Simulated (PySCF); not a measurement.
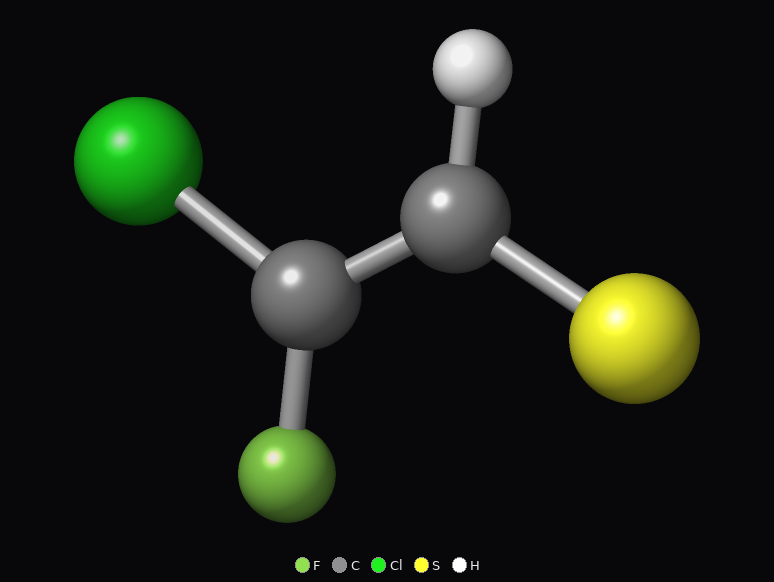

Charge −1, singlet. Geometry: a frame of a GFN2-xTB molecular-dynamics simulation, not a minimum. Properties computed with PBE0/def2-SVPD, gas phase (PySCF 2.14.0).

### Give the mean static polarisability at this level.

83.0 bohr³.

### Give the HOMO energy (Kohn–Sham orbital) at this level.

−0.58 eV.

Cost: the TDDFT PBE0/def2-SVPD run behind this (6 atoms in its input) took 5.3 s on one thread of Intel Xeon Platinum 8488C, with a peak memory of 0.54 GiB. The host was shared, so the time is rough.
